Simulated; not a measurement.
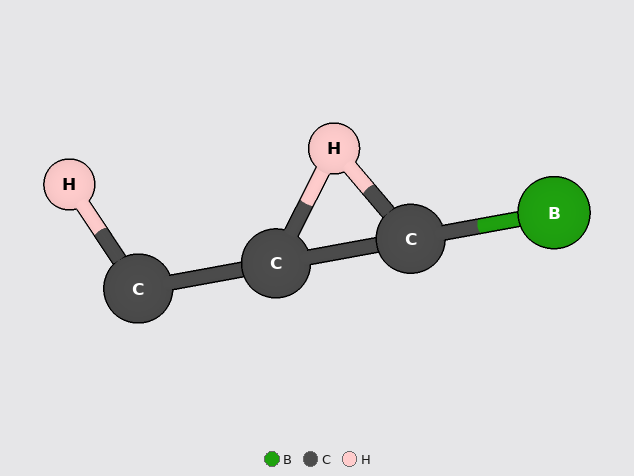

The structure as it stands in the input.

Input file:

```yaml
crystal:
  periodic: [false, false, false]
  atoms:
    - {symbol: B, position_ang: [-0.325915, -2.774428, 0.404727]}
    - {symbol: C, position_ang: [-0.168825, -1.437965, 0.209679]}
    - {symbol: C, position_ang: [-0.021340, -0.182017, 0.026521]}
    - {symbol: C, position_ang: [0.129424, 1.101886, -0.160713]}
    - {symbol: H, position_ang: [0.568555, 1.480193, -1.076638]}
    - {symbol: H, position_ang: [0.268027, -0.982118, -0.605702]}
basis:
  gaussian: {orbitals: def2-SVP}
magnetization: {spin_polarized: true, initial_magnetization: 1}
hamiltonian: {xc: pbe, dispersion: d4}
relax: {f_tol: 0.03, max_steps: 250}
```

It was started with:

```sh
dft run in.yaml --threads 2 --pin off --events-out ev --progress --plain --max-ram 4352MiB
```

What the program printed (its end):

```
mean field -3805.47568942 eV, -139.8486521423 hartree, gradient 1.2e-5 eV, S^2 0.766263; 6 other end points of the search recorded, 0 dependent functions left out
the calculation of the forces begins
reference -3805.47571934 eV, -139.8486532415 hartree; 13, 12 occupied and 53, 54 virtual orbitals, 744 factors
Total energy: -3805.58219600 eV, -139.8525661866 hartree
Atom 0 at    -0.534071    -2.288685     0.941724 Å, force     0.003967     0.008015    -0.004263 eV/Å
Atom 1 at    -0.008829    -1.512424    -0.126489 Å, force    -0.005500    -0.018605     0.000874 eV/Å
Atom 2 at     0.114056    -0.113531    -0.244635 Å, force     0.003772     0.011507    -0.007676 eV/Å
Atom 3 at     0.224448     1.105604    -0.355062 Å, force    -0.001885    -0.002425     0.005377 eV/Å
Atom 4 at     0.322335     2.177335    -0.453864 Å, force    -0.000045    -0.014761    -0.000918 eV/Å
Atom 5 at     0.331986    -2.162747    -0.963800 Å, force    -0.000309     0.016270     0.006606 eV/Å
Dipole moment:    -0.015305    -0.156617     0.017784 e Å
```

Run time: the run behind this (6 atoms in its input) took 21 s of wall time on 2 threads of Arm Neoverse V2. The host was shared, and the program was a development build.
